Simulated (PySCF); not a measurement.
# CH3P (phosphethene): CCSD(T)/STO-3G

Aim: the energy change on altering one bond length of CH3P (phosphethene) at CCSD(T)/STO-3G, from 2 runs. Input form: a Python script.

The results are computed with PySCF 2.14.0.

7 further runs of the same task are left out: 7 set aside as unsound or not needed.

## Step 1: The structure to begin with

CH3P has 5 atoms, charge 0, and is taken as a singlet. As SMILES, `C=P`. The coordinates come from a GFN2-xTB relaxation.

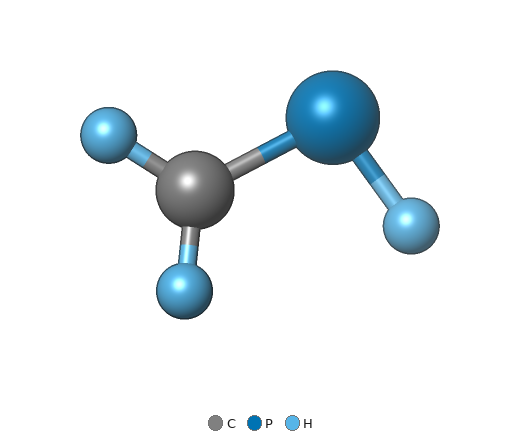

The structure, seen from a chosen angle (carbon grey, phosphorus blue, hydrogen blue).

## Step 2: A single-point energy at CCSD(T)/STO-3G

job.py

```python
from pyscf import gto, scf, cc

molecule = gto.Mole()
molecule.atom = '''
C   -0.215490  -0.492820   0.091040
P    0.745240   0.776720   0.571430
H   -0.319450  -1.355480   0.729180
H   -0.760850  -0.526780  -0.836820
H    0.550550   1.598360  -0.554830
'''
molecule.max_memory = 1860
molecule.verbose = 3
molecule.basis = 'sto-3g'
molecule.spin = 0
molecule.build()

mf = scf.RHF(molecule)
mf.conv_tol = 1e-10
mf.kernel()
if not mf.converged:
    mf = mf.newton().run(mf.mo_coeff, mf.mo_occ)

mycc = cc.CCSD(mf, frozen=6)
mycc.kernel()
e_t = mycc.ccsd_t()
energy = mycc.e_tot + e_t
print('E = %.10f Eh' % energy)
```

Launch:

```console
OMP_NUM_THREADS=1 python job.py
```

Log:

```text
converged SCF energy = -375.985917589074
E(CCSD) = -376.1364074029103  E_corr = -0.1504898138363358
CCSD(T) correction = -0.000831896727321193
E = -376.1372392996 Eh
```

Wall time 0.99 s (1 thread of Intel Xeon Platinum 8259CL at 2.50GHz (Skylake/Cascade Lake), shared host); peak memory 0.1 GiB.

## Step 3: The distorted shape at the same level

run.py

```python
from pyscf import gto, scf, cc

mol = gto.M(
    atom='''
C   -0.407649  -0.746745  -0.005044
P    0.745240   0.776720   0.571430
H   -0.511609  -1.609405   0.633096
H   -0.953009  -0.780705  -0.932904
H    0.550550   1.598360  -0.554830
''',
    max_memory=1860,
    verbose=3,
    spin=0,
    basis='sto-3g',
)

mf = scf.RHF(mol)
mf.conv_tol = 1e-10
mf.kernel()
if not mf.converged:
    mf = mf.newton().run(mf.mo_coeff, mf.mo_occ)

mycc = cc.CCSD(mf, frozen=6)
mycc.kernel()
e_t = mycc.ccsd_t()
e_final = mycc.e_tot + e_t
print('E(%s) = %.9f' % ('CCSD(T)', e_final))
```

Launch:

```console
OMP_NUM_THREADS=1 python run.py
```

Log:

```text
converged SCF energy = -375.894628661983
E(CCSD) = -376.0911718707216  E_corr = -0.1965432087388257
CCSD(T) correction = -0.00172212976137747
E(CCSD(T)) = -376.092894000
```

Wall time 0.87 s (1 thread of Intel Xeon Platinum 8259CL at 2.50GHz (Skylake/Cascade Lake), shared host); peak memory 0.1 GiB.

## Step 4: Summary of results

Level: CCSD(T)/STO-3G, 6 core orbitals frozen.

| quantity | value |
| --- | --- |
| first shape: total energy | -376.13724 Eh |
| first shape: dipole moment (Hartree–Fock density) | 0.36 D |
| first shape: HOMO energy (Hartree–Fock orbitals) | -7.04 eV |
| first shape: LUMO energy (Hartree–Fock orbitals) | 6.50 eV |
| first shape: HOMO–LUMO gap (Hartree–Fock orbitals) | 13.54 eV |
| first shape: correlation energy (6 core orbitals frozen) | -151.3 mEh |
| first shape: (T) correction | -0.83 mEh |
| first shape: T1 diagnostic | 0.005 |
| distorted shape: total energy | -376.09289 Eh |
| distorted shape: dipole moment (Hartree–Fock density) | 0.62 D |
| distorted shape: HOMO energy (Hartree–Fock orbitals) | -5.04 eV |
| distorted shape: LUMO energy (Hartree–Fock orbitals) | 4.97 eV |
| distorted shape: HOMO–LUMO gap (Hartree–Fock orbitals) | 10.00 eV |
| distorted shape: correlation energy (6 core orbitals frozen) | -198.3 mEh |
| distorted shape: (T) correction | -1.72 mEh |
| distorted shape: T1 diagnostic | 0.023 |
| energy change with the C1–P2 bond stretched from 1.663 to 1.996 Å | 1.207 eV |

With the C1–P2 bond stretched from 1.663 to 1.996 Å the energy rises by 1.21 eV (116 kJ/mol). The first shape isn't relaxed at this level, so the change isn't measured from a minimum. The minimal basis adds a large error of its own. The triples (first shape) make up 0.5 % of the correlation energy. The T1 diagnostic (distorted shape) of 0.023 is above the customary mark for such species, so a single reference may not serve. Mulliken charges (distorted shape) of the mean-field density run from -0.24 on C1 to +0.28 on P2. The triples (distorted shape) make up 0.9 % of the correlation energy.
